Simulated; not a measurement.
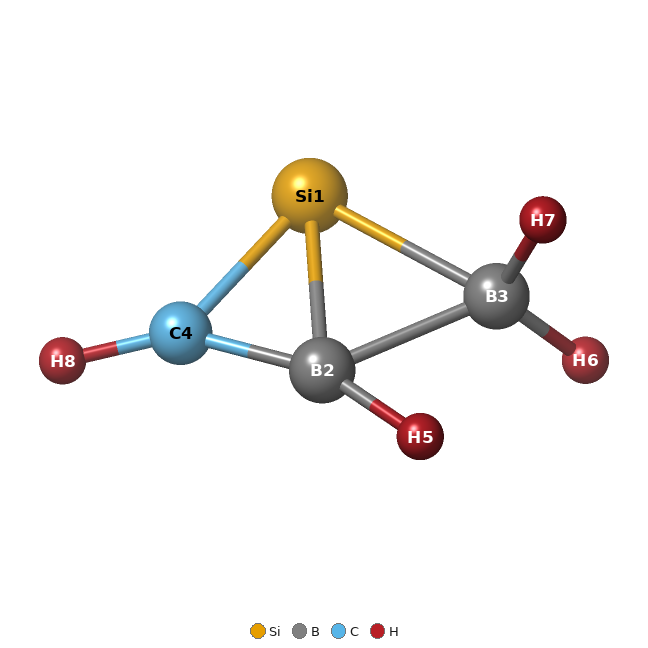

The computed structure is the end point of a PBE0-D4/def2-TZVP optimisation. No frequency run is at hand to confirm it as a minimum.

Give the bond lengths.

```
  bond  length (Å)
Si1–B2       1.975
Si1–B3       2.167
Si1–C4       1.801
 B2–B3       1.683
 B2–C4       1.408
 B2–H5       1.240
 B3–H6       1.197
 B3–H7       1.197
 C4–H8       1.075
```

The PBE0-D4/def2-TZVP run behind this (8 atoms in its input) took 34 s (wall time) on 2 threads of Intel Xeon Platinum 8488C. The host was shared with other jobs. The program was a development build.
